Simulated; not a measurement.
# Na2Al: under pressure

This session takes Na2Al and sets out to follow cell and modes under pressure.

Program: an electronic-structure code. Level of theory: DFT PBE, scalar-relativistic, plane waves, PAW. These are calculated values, not measurements.

2 further runs of the same task are left out: 2 set aside as unsound or not needed.

**1. The structure to begin with**

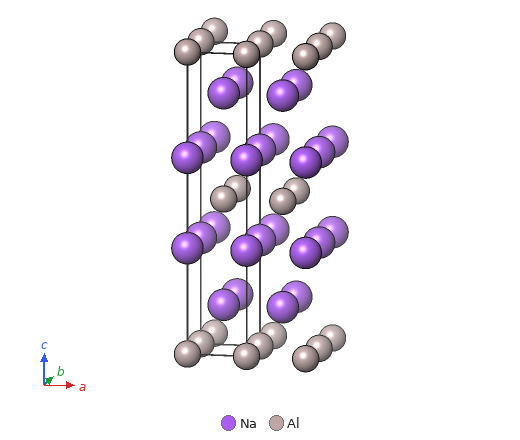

Start, viewed slightly off an axis; sodium purple, aluminium light grey. 2×2×1 cells are drawn. Atoms on the faces are drawn again on the opposite ones. The cell drawn here is the conventional one.

Structure file:

```xyz
3
Lattice="-1.5789 1.5789 7.9914 1.5789 -1.5789 7.9914 1.5789 1.5789 -7.9914" Properties=species:S:1:pos:R:3 pbc="T T T"
Na    0.0000    0.0000   10.3833
Na    0.0000    0.0000    5.5994
Al    0.0000    0.0000    0.0000
```

The cell was made up by rule, so the compound may not exist in this form.

This cell was relaxed beforehand with the same method: volume 26.56 Å³/atom, gap on the mesh none (metal).

It is a trial structure (swap of Au by Na in AlAu2), so another structure or a mixture of phases may lie lower.

**2. The cell under 2 GPa**

What is minimised here is the enthalpy; the energy can go up as the cell is squeezed.

Contents of input.yaml:

```yaml
crystal:
  lattice:
    - [-1.5788749982, 1.5788749982, 7.9913903296]
    - [1.5788749982, -1.5788749982, 7.9913903296]
    - [1.5788749982, 1.5788749982, -7.9913903296]
  atoms:
    - { symbol: Na, position: [0.6496577185, 0.6496577185, 0.0] }
    - { symbol: Na, position: [0.3503422815, 0.3503422815, 0.0] }
    - { symbol: Al, position: [0.0, 0.0, 0.0] }
basis:
  ecutwfc: 420
kpoints:
  mp_grid: { grid: [18, 18, 18] }
hamiltonian:
  xc: pbe
scf:
  occupations: { method: fermi_dirac, width: 0.15 }
output:
  forces: true
  stress: true
  eigenvalues: true
relax:
  adjacent_minimum: "off"
  f_tol: 0.001
  max_steps: 60
  cell: { stress_tol: 0.02, p_target: 2.0 }
```

Command:

```console
$ dft run input.yaml --threads 1 --pin off --max-ram 3072MiB --backend cpu --events-out ev --progress --plain --runs-dir out
```

Log:

```text
Warning: RAYON_NUM_THREADS=1 ignored (pool sized by the plan → 1); use --threads N
basis.fft_grid_basis auto: the FFT boxes are laid along the combinations [[1, 0, 1], [0, 1, 1], [0, 0, 1]] of the cell's own vectors, 3.158, 3.158 and 8.297 Å long. The dense box has 24×24×60 points. Along the cell's own vectors, as sized, it would have 60×60×60, 6.25 times as many. Of the 16 symmetry operations that the crystal satisfies within crystal.symmetry.tolerance (time reversal apart; of a slab, those that keep its plane) the dense box along the cell's own vectors carries 16, and the one as laid loses 12 of those. basis.fft_grid_basis: typed keeps the cell's own vectors: state it where this run's energies or levels are differenced outside the engine with another run's, or held beside a run that keeps those vectors.
Engine: dft, x86_64-unknown-linux-gnu
Pseudopotentials: kind: paw
Pseudopotential: Na, paw, valence charge 9, recommended cutoff 420 eV (normal), Na.paw
Pseudopotential: Al, paw, valence charge 3, recommended cutoff 420 eV (normal), Al.paw
Functional definition: PBE
  parameter kappa = 0.804
  parameter beta = 0.06672455060314922
  exchange = pbe_x(kappa = kappa, mu = beta*pi^2/3)
  correlation = pbe_c(beta = beta)
Crystal: 3 atoms, lattice volume = 79.685 Å³
Basis set: ecut = 420 eV, 1559 PW (Γ), FFT grids on a1+a3, a2+a3, a3, exchange–correlation on 48×48×120 points (8 copies of the dense FFT grid, shifted against one another)
Bands: 15, of which v1, the nominal top of the filled ones, is band 11 counted from 1 (10 counted from 0)
Symmetry: 16 space group operations
Space group: I4/mmm (ITA 139), of the structure as read, at distance tolerance 4.3e-5 Å
k-points: 480 of 5832
Non-local potential: Na, projectors of the file, l = 0: 3, l = 1: 2, l = 2: 1
Non-local potential: Al, projectors of the file, l = 0: 2, l = 1: 2, l = 2: 1
PAW form: soft (Blöchl's): semilocal exchange-correlation on the pseudo side does not see the compensation charge
PAW one-centre angular grid: Na, 110 points (default); XC on 64 Gauss nodes
PAW one-centre angular grid: Al, 110 points (default); XC on 64 Gauss nodes
Initial density: superposition of atomic densities (neutral atoms: chi_scale 0, normalization atom), corrected by the library's trained network
Initial wavefunctions: pseudopotential atomic-orbital guess
Functional: x = pbe(κ = 0.804, μ = 0.2195149727645171), c = pbe(β = 0.06672455060314922)
SCF iter   1: F=—  HF=-3509.865954 eV  |F-HF|=—  |Δ(HF+E_count)|=         —  Δρ=1.13e-3  dr2=8.51e-3  ethr=1.77e-3  ⟨swp⟩=5.1  Hψ=35982  notcnv=0
preconditioner: auto → Kerker (q_TF=auto, 2.185 Å⁻¹)  [metal: Δε(μ)=0.001 eV  Ē_g=5.786 eV  σ=0.150 eV  W_gap=0.00  n_scr=12 (ndim 8)  ℏωp=9.3 eV  f_vac=0.000  D(μ)=1.52/eV (n_scr^D=4)]
SCF iter   2: F=—  HF=-3509.864655 eV  |F-HF|=—  |Δ(HF+E_count)|=   1.30e-3  Δρ=8.04e-4  dr2=4.60e-3  ethr=4.05e-5  ⟨swp⟩=1.0  Hψ=11067  notcnv=0
SCF iter   3: F=—  HF=-3509.864121 eV  |F-HF|=—  |Δ(HF+E_count)|=   5.34e-4  Δρ=4.18e-4  dr2=2.11e-4  ethr=2.19e-5  ⟨swp⟩=1.1  Hψ=7238  notcnv=0
SCF iter   4: F=—  HF=-3509.864063 eV  |F-HF|=—  |Δ(HF+E_count)|=   5.74e-5  Δρ=1.74e-4  dr2=3.55e-5  ethr=1.01e-6  ⟨swp⟩=2.2  Hψ=12152  notcnv=0
SCF iter   5: F=—  HF=-3509.864023 eV  |F-HF|=—  |Δ(HF+E_count)|=   4.07e-5  Δρ=8.54e-5  dr2=8.35e-6  ethr=1.69e-7  ⟨swp⟩=2.1  Hψ=11812  notcnv=0
SCF iter   6: F=—  HF=-3509.864020 eV  |F-HF|=—  |Δ(HF+E_count)|=   2.52e-6  Δρ=1.76e-5  dr2=3.81e-7  ethr=3.98e-8  ⟨swp⟩=2.0  Hψ=11509  notcnv=0
SCF iter   7: F=-3509.864020 eV  HF=-3509.864020 eV  |F-HF|=4.93e-9  |Δ(HF+E_count)|=   1.01e-7  Δρ=2.87e-6  dr2=1.40e-8  ethr=4.76e-10  ⟨swp⟩=4.2  Hψ=24153  notcnv=0
SCF 1 converged in 7 iterations: F = -3509.864020 eV  dr2 = 1.40e-8
relax step   1: F+E_penalty+E_count = -3509.86401993 eV  Δ(F+E_penalty+E_count) = +0.000e0 eV  max|allowed force component| = 3.708e-4 eV/Å  Δτ_max = 0.0000 Å  P = -0.000 GPa  Ω = 79.685 Å³  (7 SCF iters, dr2 threshold 1.00e-7 eV, accepted)
Crystal: 3 atoms, lattice volume = 75.392 Å³
Basis set: ecut = 420 eV, 1479 PW (Γ), FFT grids on a1+a3, a2+a3, a3, exchange–correlation on 48×48×120 points (8 copies of the dense FFT grid, shifted against one another)
Initial density: handed on by an earlier stage of this run
Initial wavefunctions: those handed on with the density
iter 1 solved again at ethr=1.30e-5 eV; its pass at ethr=3.10e-3 eV (dr2=2.73e-3 eV) is discarded
SCF iter   1: F=—  HF=-3509.852068 eV  |F-HF|=—  |Δ(HF+E_count)|=         —  Δρ=8.24e-4  dr2=2.74e-3  ethr=1.30e-5  ⟨swp⟩=1.1  Hψ=50099  notcnv=0
preconditioner: auto → Kerker (q_TF=auto, 2.205 Å⁻¹)  [metal: Δε(μ)=0.007 eV  Ē_g=5.928 eV  σ=0.150 eV  W_gap=0.01  n_scr=12 (ndim 8)  ℏωp=9.6 eV  f_vac=0.000  D(μ)=1.50/eV (n_scr^D=4)]
SCF iter   2: F=—  HF=-3509.851814 eV  |F-HF|=—  |Δ(HF+E_count)|=   2.54e-4  Δρ=5.26e-4  dr2=1.23e-3  ethr=1.30e-5  ⟨swp⟩=1.0  Hψ=7200  notcnv=0
SCF iter   3: F=—  HF=-3509.851601 eV  |F-HF|=—  |Δ(HF+E_count)|=   2.13e-4  Δρ=7.30e-5  dr2=2.92e-6  ethr=5.84e-6  ⟨swp⟩=1.2  Hψ=7281  notcnv=0
SCF iter   4: F=—  HF=-3509.851576 eV  |F-HF|=—  |Δ(HF+E_count)|=   2.44e-5  Δρ=2.86e-5  dr2=5.05e-7  ethr=1.43e-9  ⟨swp⟩=6.5  Hψ=37351  notcnv=0
SCF iter   5: F=-3509.851576 eV  HF=-3509.851576 eV  |F-HF|=2.39e-8  |Δ(HF+E_count)|=   1.54e-7  Δρ=7.52e-6  dr2=9.48e-8  ethr=1.43e-9  ⟨swp⟩=3.6  Hψ=20195  notcnv=0
SCF 2 converged in 5 iterations: F = -3509.851576 eV  dr2 = 9.48e-8
relax step   2: F+E_penalty+E_count = -3509.85157616 eV  Δ(F+E_penalty+E_count) = +1.244e-2 eV  max|allowed force component| = 4.807e-3 eV/Å  Δτ_max = 0.0340 Å  P = +1.007 GPa  Ω = 75.392 Å³  energy of the carried Pulay correction = +3.066e-4 eV  (5 SCF iters, dr2 threshold 3.00e-7 eV, accepted)
Crystal: 3 atoms, lattice volume = 71.506 Å³
Basis set: ecut = 420 eV, 1389 PW (Γ), FFT grids on a1+a3, a2+a3, a3, exchange–correlation on 48×48×120 points (8 copies of the dense FFT grid, shifted against one another)
iter 1 solved again at ethr=2.42e-5 eV; its pass at ethr=3.10e-3 eV (dr2=5.09e-3 eV) is discarded
SCF iter   1: F=—  HF=-3509.814845 eV  |F-HF|=—  |Δ(HF+E_count)|=         —  Δρ=1.01e-3  dr2=5.10e-3  ethr=2.42e-5  ⟨swp⟩=1.1  Hψ=49816  notcnv=0
preconditioner: auto → Kerker (q_TF=auto, 2.224 Å⁻¹)  [metal: Δε(μ)=0.004 eV  Ē_g=6.088 eV  σ=0.150 eV  W_gap=0.01  n_scr=12 (ndim 8)  ℏωp=9.8 eV  f_vac=0.000  D(μ)=1.47/eV (n_scr^D=4)]
SCF iter   2: F=—  HF=-3509.814380 eV  |F-HF|=—  |Δ(HF+E_count)|=   4.65e-4  Δρ=6.50e-4  dr2=2.28e-3  ethr=2.42e-5  ⟨swp⟩=1.0  Hψ=7200  notcnv=0
SCF iter   3: F=—  HF=-3509.813991 eV  |F-HF|=—  |Δ(HF+E_count)|=   3.89e-4  Δρ=9.41e-5  dr2=6.60e-6  ethr=1.09e-5  ⟨swp⟩=1.2  Hψ=7283  notcnv=0
SCF iter   4: F=—  HF=-3509.813978 eV  |F-HF|=—  |Δ(HF+E_count)|=   1.24e-5  Δρ=3.70e-5  dr2=1.04e-6  ethr=1.43e-9  ⟨swp⟩=6.7  Hψ=37697  notcnv=0
SCF iter   5: F=-3509.813978 eV  HF=-3509.813978 eV  |F-HF|=8.61e-8  |Δ(HF+E_count)|=   2.67e-7  Δρ=1.14e-5  dr2=2.07e-7  ethr=1.43e-9  ⟨swp⟩=4.3  Hψ=26520  notcnv=0
SCF 3 converged in 5 iterations: F = -3509.813978 eV  dr2 = 2.07e-7
relax step   3: F+E_penalty+E_count = -3509.81397812 eV  Δ(F+E_penalty+E_count) = +3.760e-2 eV  max|allowed force component| = 9.233e-3 eV/Å  Δτ_max = 0.0356 Å  P = +2.175 GPa  Ω = 71.506 Å³  energy of the carried Pulay correction = +5.969e-4 eV  (5 SCF iters, dr2 threshold 3.00e-7 eV, accepted)
Crystal: 3 atoms, lattice volume = 72.061 Å³
Basis set: ecut = 420 eV, 1421 PW (Γ), FFT grids on a1+a3, a2+a3, a3, exchange–correlation on 48×48×120 points (8 copies of the dense FFT grid, shifted against one another)
iter 1 solved again at ethr=3.06e-6 eV; its pass at ethr=3.10e-3 eV (dr2=6.42e-4 eV) is discarded
SCF iter   1: F=—  HF=-3509.821570 eV  |F-HF|=—  |Δ(HF+E_count)|=         —  Δρ=3.27e-4  dr2=6.15e-4  ethr=3.06e-6  ⟨swp⟩=2.0  Hψ=45096  notcnv=0
preconditioner: auto → Kerker (q_TF=auto, 2.221 Å⁻¹)  [metal: Δε(μ)=0.008 eV  Ē_g=6.085 eV  σ=0.150 eV  W_gap=0.01  n_scr=12 (ndim 8)  ℏωp=9.8 eV  f_vac=0.000  D(μ)=1.47/eV (n_scr^D=4)]
SCF iter   2: F=—  HF=-3509.821518 eV  |F-HF|=—  |Δ(HF+E_count)|=   5.16e-5  Δρ=2.01e-4  dr2=2.58e-4  ethr=2.93e-6  ⟨swp⟩=1.0  Hψ=7200  notcnv=0
SCF iter   3: F=—  HF=-3509.821468 eV  |F-HF|=—  |Δ(HF+E_count)|=   5.03e-5  Δρ=2.80e-5  dr2=1.15e-6  ethr=1.23e-6  ⟨swp⟩=1.2  Hψ=7276  notcnv=0
SCF iter   4: F=-3509.821468 eV  HF=-3509.821468 eV  |F-HF|=1.08e-8  |Δ(HF+E_count)|=   3.43e-7  Δρ=7.47e-6  dr2=4.51e-8  ethr=1.42e-9  ⟨swp⟩=5.5  Hψ=32931  notcnv=0
SCF 4 converged in 4 iterations: F = -3509.821468 eV  dr2 = 4.51e-8
relax step   4: F+E_penalty+E_count = -3509.82146775 eV  Δ(F+E_penalty+E_count) = -7.490e-3 eV  max|allowed force component| = 9.547e-3 eV/Å  Δτ_max = 0.0126 Å  P = +2.017 GPa  Ω = 72.061 Å³  energy of the carried Pulay correction = +5.526e-4 eV  (4 SCF iters, dr2 threshold 2.99e-7 eV, accepted)
Crystal: 3 atoms, lattice volume = 72.052 Å³
Basis set: ecut = 420 eV, 1397 PW (Γ), FFT grids on a1+a3, a2+a3, a3, exchange–correlation on 48×48×120 points (8 copies of the dense FFT grid, shifted against one another)
iter 1 solved again at ethr=1.26e-6 eV; its pass at ethr=3.10e-3 eV (dr2=2.64e-4 eV) is discarded
SCF iter   1: F=—  HF=-3509.821549 eV  |F-HF|=—  |Δ(HF+E_count)|=         —  Δρ=1.81e-4  dr2=2.59e-4  ethr=1.26e-6  ⟨swp⟩=2.1  Hψ=42742  notcnv=0
preconditioner: auto → Kerker (q_TF=auto, 2.222 Å⁻¹)  [metal: Δε(μ)=0.009 eV  Ē_g=6.078 eV  σ=0.150 eV  W_gap=0.01  n_scr=12 (ndim 8)  ℏωp=9.8 eV  f_vac=0.000  D(μ)=1.48/eV (n_scr^D=4)]
SCF iter   2: F=—  HF=-3509.821528 eV  |F-HF|=—  |Δ(HF+E_count)|=   2.11e-5  Δρ=1.17e-4  dr2=1.12e-4  ethr=1.23e-6  ⟨swp⟩=1.0  Hψ=7200  notcnv=0
SCF iter   3: F=—  HF=-3509.821511 eV  |F-HF|=—  |Δ(HF+E_count)|=   1.74e-5  Δρ=2.03e-5  dr2=9.29e-7  ethr=5.33e-7  ⟨swp⟩=1.2  Hψ=7277  notcnv=0
SCF iter   4: F=—  HF=-3509.821501 eV  |F-HF|=—  |Δ(HF+E_count)|=   9.88e-6  Δρ=6.14e-6  dr2=6.02e-8  ethr=4.42e-9  ⟨swp⟩=1.7  Hψ=7738  notcnv=0
SCF iter   5: F=-3509.821501 eV  HF=-3509.821501 eV  |F-HF|=5.14e-9  |Δ(HF+E_count)|=   9.74e-9  Δρ=2.77e-6  dr2=6.06e-9  ethr=1.59e-10  ⟨swp⟩=4.1  Hψ=24052  notcnv=0
SCF 5 converged in 5 iterations: F = -3509.821501 eV  dr2 = 6.06e-9
relax step   5: F+E_penalty+E_count = -3509.82150085 eV  Δ(F+E_penalty+E_count) = -3.310e-5 eV  max|allowed force component| = 2.739e-3 eV/Å  Δτ_max = 0.0028 Å  P = +1.999 GPa  Ω = 72.052 Å³  energy of the carried Pulay correction = +5.518e-4 eV  (5 SCF iters, dr2 threshold 3.35e-8 eV, accepted)
Crystal: 3 atoms, lattice volume = 72.036 Å³
iter 1 solved again at ethr=2.82e-7 eV; its pass at ethr=3.10e-3 eV (dr2=5.93e-5 eV) is discarded
SCF iter   1: F=—  HF=-3509.821339 eV  |F-HF|=—  |Δ(HF+E_count)|=         —  Δρ=8.50e-5  dr2=5.73e-5  ethr=2.82e-7  ⟨swp⟩=2.2  Hψ=42692  notcnv=0
preconditioner: auto → Kerker (q_TF=auto, 2.222 Å⁻¹)  [metal: Δε(μ)=0.008 eV  Ē_g=6.080 eV  σ=0.150 eV  W_gap=0.01  n_scr=12 (ndim 8)  ℏωp=9.8 eV  f_vac=0.000  D(μ)=1.47/eV (n_scr^D=4)]
SCF iter   2: F=—  HF=-3509.821327 eV  |F-HF|=—  |Δ(HF+E_count)|=   1.20e-5  Δρ=5.64e-5  dr2=2.54e-5  ethr=2.73e-7  ⟨swp⟩=1.0  Hψ=7200  notcnv=0
SCF iter   3: F=—  HF=-3509.821324 eV  |F-HF|=—  |Δ(HF+E_count)|=   3.67e-6  Δρ=1.04e-5  dr2=2.04e-7  ethr=1.21e-7  ⟨swp⟩=1.2  Hψ=7279  notcnv=0
SCF iter   4: F=—  HF=-3509.821322 eV  |F-HF|=—  |Δ(HF+E_count)|=   2.13e-6  Δρ=3.78e-6  dr2=1.95e-8  ethr=9.73e-10  ⟨swp⟩=1.9  Hψ=8183  notcnv=0
SCF iter   5: F=-3509.821322 eV  HF=-3509.821322 eV  |F-HF|=2.78e-9  |Δ(HF+E_count)|=   3.84e-9  Δρ=2.32e-6  dr2=2.51e-9  ethr=1.76e-11  ⟨swp⟩=4.1  Hψ=24793  notcnv=0
SCF 6 converged in 5 iterations: F = -3509.821322 eV  dr2 = 2.51e-9
relax step   6: F+E_penalty+E_count = -3509.82132157 eV  Δ(F+E_penalty+E_count) = +1.793e-4 eV  max|allowed force component| = 3.298e-4 eV/Å  Δτ_max = 0.0010 Å  P = +1.995 GPa  Ω = 72.036 Å³  energy of the carried Pulay correction = +5.522e-4 eV  (5 SCF iters, dr2 threshold 3.71e-9 eV, accepted)
Basis set: ecut = 420 eV, 1397 PW (Γ), FFT grids on a1+a3, a2+a3, a3, exchange–correlation on 48×48×108 points (8 copies of the dense FFT grid, shifted against one another)
Initial wavefunctions: pseudopotential atomic-orbital guess (no wavefunctions were taken with the density)
iter 1 solved again at ethr=7.39e-8 eV; its pass at ethr=3.10e-3 eV (dr2=1.55e-5 eV) is discarded
SCF iter   1: F=—  HF=-3509.820820 eV  |F-HF|=—  |Δ(HF+E_count)|=         —  Δρ=5.97e-5  dr2=3.57e-7  ethr=7.39e-8  ⟨swp⟩=2.9  Hψ=53698  notcnv=0
preconditioner: auto → Kerker (q_TF=auto, 2.222 Å⁻¹)  [metal: Δε(μ)=0.001 eV  Ē_g=6.082 eV  σ=0.150 eV  W_gap=0.00  n_scr=12 (ndim 8)  ℏωp=9.8 eV  f_vac=0.000  D(μ)=1.47/eV (n_scr^D=4)]
SCF iter   2: F=—  HF=-3509.820845 eV  |F-HF|=—  |Δ(HF+E_count)|=   2.54e-5  Δρ=2.81e-5  dr2=7.31e-8  ethr=1.70e-9  ⟨swp⟩=2.0  Hψ=12237  notcnv=0
SCF iter   3: F=—  HF=-3509.820846 eV  |F-HF|=—  |Δ(HF+E_count)|=   3.43e-7  Δρ=6.81e-6  dr2=6.37e-9  ethr=3.48e-10  ⟨swp⟩=3.0  Hψ=12534  notcnv=0
SCF iter   4: F=—  HF=-3509.820846 eV  |F-HF|=—  |Δ(HF+E_count)|=   2.04e-8  Δρ=5.41e-7  dr2=5.56e-10  ethr=3.03e-11  ⟨swp⟩=2.1  Hψ=8973  notcnv=0
SCF iter   5: F=—  HF=-3509.820846 eV  |F-HF|=—  |Δ(HF+E_count)|=  1.56e-10  Δρ=1.87e-7  dr2=8.99e-11  ethr=2.65e-12  ⟨swp⟩=1.2  Hψ=7346  notcnv=0
SCF iter   6: F=-3509.820846 eV  HF=-3509.820846 eV  |F-HF|=5.00e-12  |Δ(HF+E_count)|=  1.64e-11  Δρ=3.67e-8  dr2=4.22e-12  ethr=1.00e-12  ⟨swp⟩=4.1  Hψ=29066  notcnv=0
SCF 7 converged in 6 iterations: F = -3509.820846 eV  dr2 = 4.22e-12
relax step   7: F+E_penalty+E_count = -3509.82084566 eV  Δ(F+E_penalty+E_count) = +4.759e-4 eV  max|allowed force component| = 4.235e-4 eV/Å  Δτ_max = 0.0000 Å  P = +1.993 GPa  Ω = 72.036 Å³  stress off target by 8.11e-3 GPa  SCF on the basis re-selected at this cell (its energy is not comparable with the rows above)  (6 SCF iters)
basis re-selected at this cell: Δ(F+E_penalty+E_count) = +4.759e-4 eV, ΔP = -0.002 GPa vs the last step (what re-selecting the basis moved, of the pressure what is left beyond the Pulay correction that the steps carried, after the strain that the cell walked since its last selection, with what the two solves' SCF thresholds leave and, on support functions, any second-order correction that the steps lacked; it is no measure of the basis error at this ecutwfc). The dense FFT grid was sized anew with the basis: this SCF ran on 24×24×54 points, the steps before it on 24×24×60, so part of this shift can come from that change (see relax.cell in the input reference). This SCF's stress stands 8.11e-3 GPa from its target on what of the cell is left free (relax.cell.stress_tol is 2.00e-2 GPa) and its largest allowed force component is 4.24e-4 eV/Å (relax.f_tol is 1.00e-3 eV/Å): within both
SCF converged after 6 iterations
Free energy (F): -3509.820846 eV
Harris-Foulkes:  -3509.820846 eV  (|F-HF|=5.00e-12)
Internal energy: -3509.714655 eV  (E = F + TS)
E sigma→0 (E₀):  -3509.767750 eV
Entropy (-TS):   -0.106191 eV (-35.397 meV/atom)
Fermi energy:    3.988521 eV
--- Per-component energies (eV) ---
  E_band       = -433.756844
  E_kinetic    = 261.917764
  E_local      = -2826.649524  (includes V_loc(G=0)·N_el)
  E_nonlocal   = 241.598644
  E_hartree    = 1049.676492
  E_xc         = -116.107459
  E_vxc        = -127.060578  (∫ρ·V_xc dr)
  E_paw        = -993.407363  (= ΣΔE_a)
  E_vpaw       = -82.916029  (= ΣTr[D̂ρ^β])
  E_aug_tail   = -0.000065  (compensation charges beyond the density's cutoff)
  E_ewald      = -1126.743145
  E_smearing   = -0.106191  (= −TS)
  E_closure    = 0.000000  (closes the sum)
  Σ components = -3509.820846   (vs F -3509.820846, Δ=0.00e0)
--- Forces (eV/Å), atoms counted from 1 ---
  atom   1  Na     0.00000000     0.00000000     0.00042353
  atom   2  Na    -0.00000000     0.00000000    -0.00042353
  atom   3  Al    -0.00000000     0.00000000    -0.00000000
  max |Σ_I F_I| component: 2.17e-19 eV/Å
--- Stress (GPa, compression-positive) ---
        1.991890      -0.000000       0.000000
       -0.000000       1.991890      -0.000000
        0.000000       0.000000       1.995301
  P = ⅓ Tr σ = 1.9930 GPa (19.930 kbar)
--- Band table (eV; the first three rows and the last of 480) ---
  k-point 0: bands = ["-48.5917", "-48.5902", "-20.5150", "-20.4851", "-20.4672", "-20.4672", "-20.4632", "-20.4632", "-3.2051", "1.1814", "1.4992", "8.0402", "8.3585", "11.3437", "11.3621"]
  k-point 1: bands = ["-48.5911", "-48.5896", "-20.5136", "-20.4849", "-20.4708", "-20.4707", "-20.4675", "-20.4666", "-3.1078", "1.2776", "1.5995", "8.1290", "8.4149", "9.8211", "10.9051"]
  k-point 2: bands = ["-48.5894", "-48.5880", "-20.5095", "-20.4869", "-20.4812", "-20.4796", "-20.4780", "-20.4767", "-2.8165", "1.5641", "1.8992", "8.3915", "8.4656", "8.5074", "10.0911"]
  k-point 479: bands = ["-48.5917", "-48.5902", "-20.5136", "-20.4865", "-20.4672", "-20.4672", "-20.4631", "-20.4631", "-3.1650", "0.2510", "3.5590", "4.8022", "11.2972", "11.3583", "11.3583"]
--- Relaxed structure (6 steps of the walk, 6 accepted, 1 SCFs on fresh bases) ---
  F+E_penalty+E_count = -3509.82084566 eV   max|allowed force component| = 4.235e-4 eV/Å   (the final SCF, on the basis selected at the relaxed cell)
  cell:  # Å, volume = 72.0356 Å³
    - [-1.5215634468197017, 1.5215634468197017, 7.778698092204231]
    - [1.5215634468197017, -1.5215634468197017, 7.778698092204231]
    - [1.5215634468197017, 1.5215634468197017, -7.778698092204231]
  atoms:
    - { symbol: Na, position: [0.653452696089737, 0.653452696089737, -1.300789315157865e-34] }
    - { symbol: Na, position: [0.3465473039102628, 0.3465473039102628, -2.359352485786652e-34] }
    - { symbol: Al, position: [-3.6179008583596395e-20, -3.6179008583596166e-20, 2.4205635264035688e-34] }
```

It took 2.7 min on 1 thread of Intel Xeon Platinum 8375C at 2.90GHz (Ice Lake), shared host; peak memory 0.8 GiB.

Step by step:

| step | energy from step 1 (eV/cell) | largest force component (eV/Å) | pressure (GPa) | volume (Å³) |
| --- | --- | --- | --- | --- |
| 1 | 0.0000 | 0.0004 | 0.00 | 79.69 |
| 2 | 0.0124 | 0.0048 | 1.01 | 75.39 |
| 3 | 0.0500 | 0.0092 | 2.18 | 71.51 |
| 4 | 0.0426 | 0.0095 | 2.02 | 72.06 |
| 5 | 0.0425 | 0.0027 | 2.00 | 72.05 |
| 6 | 0.0427 | 0.0003 | 2.00 | 72.04 |
| 7 | 0.0432 | 0.0004 | 1.99 | 72.04 |

Step 1 is the start. Step 7 repeats the geometry before it on a plane-wave basis chosen anew for that cell, so its energy need not be comparable with the rows above.

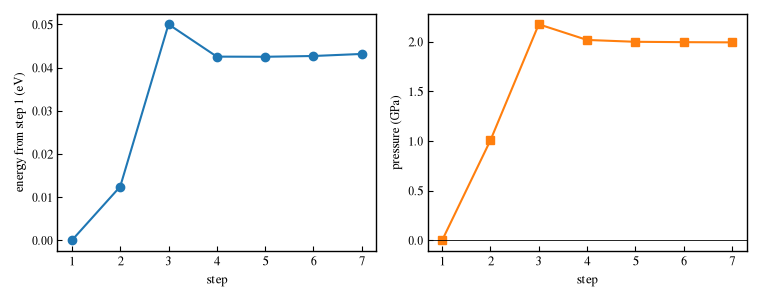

Energy and pressure along the relaxation.

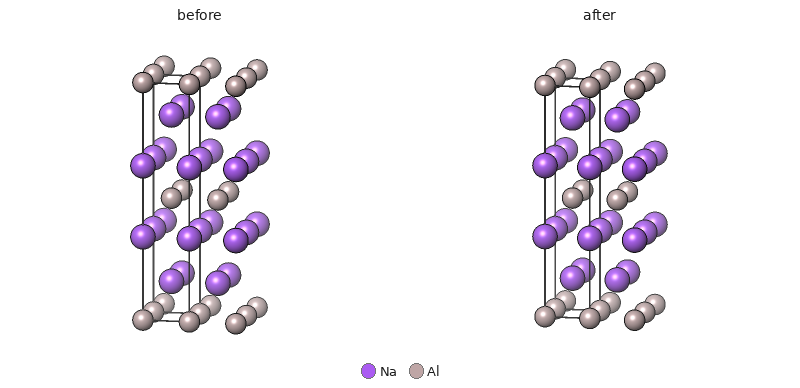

The structure before (left) and after (right) the relaxation, drawn at the same scale.

Lengths and angles in the start's conventional setting:

«Before» is this run's own start.

|  | before | after | change |
| --- | --- | --- | --- |
| a (Å) | 3.158 | 3.043 | -3.6 % |
| b (Å) | 3.158 | 3.043 | -3.6 % |
| c (Å) | 15.983 | 15.557 | -2.7 % |
| volume (Å³/atom) | 26.56 | 24.01 | -9.6 % |
| shortest distance (Å) | 3.158 | 3.043 | -3.6 % |
| space group (0.01 Å) | I4/mmm | I4/mmm | same |

Forces and stress were held to the start's 16 operations: a distortion of lower symmetry was not tested.

[end of part 1 of 4]
